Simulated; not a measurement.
# CoO: what the fields show

```yaml
crystal:
  lattice:
    - [4.68728, 0.00000, 0.00000]
    - [0.00000, 0.00000, -4.68728]
    - [0.00000, 4.68728, 0.00000]
  atoms:
    - { symbol: Co, position: [0.50000, 0.50000, 0.00000] }
    - { symbol: Co, position: [0.00000, 0.50000, 0.50000] }
    - { symbol: Co, position: [0.00000, 0.00000, 0.00000] }
    - { symbol: Co, position: [0.50000, 0.00000, 0.50000] }
    - { symbol: O, position: [0.25000, 0.75000, 0.25000] }
    - { symbol: O, position: [0.75000, 0.75000, 0.75000] }
    - { symbol: O, position: [0.75000, 0.25000, 0.25000] }
    - { symbol: O, position: [0.25000, 0.25000, 0.75000] }
```

Space group F-43m; a generated structure, not necessarily the stable one; built by placing these elements on a known structure type; computed pressure about −12 GPa in this cell; spin-polarised.

These are results of Kohn-Sham DFT of a periodic cell, PBE, built-in PAW, not measurements.

The density is the valence pseudo-density of a PAW calculation; it isn't the true density close to the nuclei.

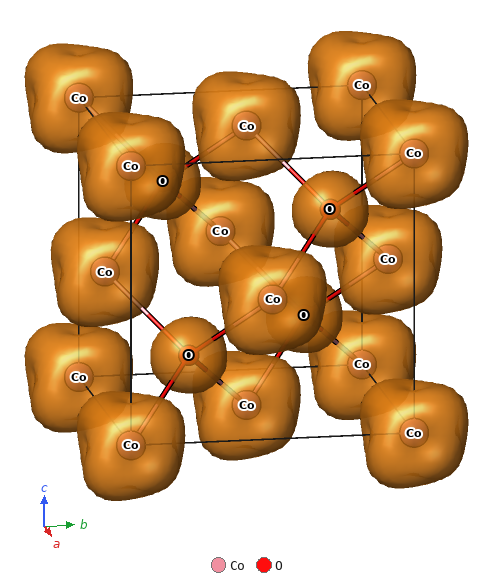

Figure 1. Isosurfaces of the magnetisation density (up minus down) at +0.1 (orange) and −0.1 e/Å³ (purple), seen slightly off an axis. Sticks mark near contacts.

Which atoms carry the moments, and with what signs?

Answer. The spin density sits on Co: +2.4 μB (×4) in one cell of 8 atoms, with smaller moments on O (up to +0.34 μB): parallel moments, as they must be, since the calculation's own cell holds one magnetic site. The cell of the calculation (2 atoms) carries 3.0 μB of net spin moment. Only one sign reaches the isovalue.

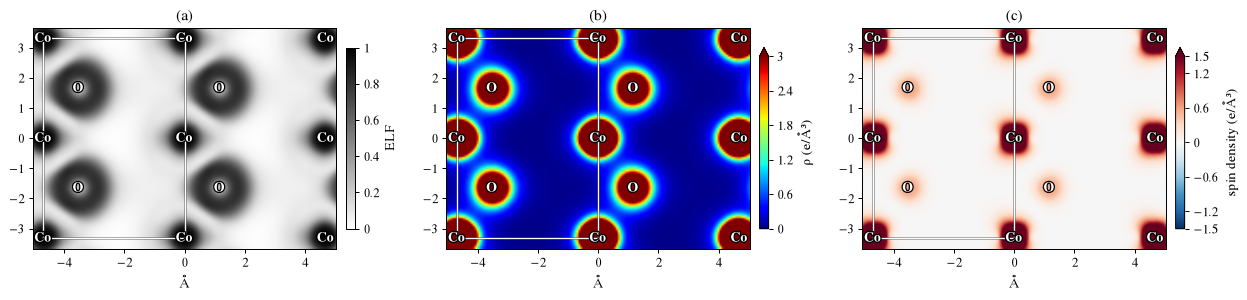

Figure 2. (a) ELF; (b) valence electron density; (c) spin density on the (011) plane of the conventional cell.

Read the bonding off the picture.

Answer.
- Atoms in the plane: Co and O.
- Co–O (2.03 Å): ρ at the midpoint is about 0.54 e/Å³; the ELF peaks at about 0.85 in the valence shell of O, 0.6 Å from its nucleus, and is about 0.15 at the midpoint (no shared electron pair shows on this line).
- Between the atoms the lowest density in this plane is 0.02 e/Å³.
- The features right at Co lie inside the PAW spheres, where the map follows smoothed inner orbitals and isn't to be read closely.

Timing: the PBE single point behind this (2 atoms in its input) took 7.2 s of wall time on 2 threads of Intel Xeon at 2.7 GHz, with a peak memory of 0.36 GiB. The command was `dft run input.yaml --threads 2 --pin off --max-ram 5632MiB --backend cpu --events-out ev --progress --plain --runs-dir out`. The host was shared with other jobs. The program was a development build.
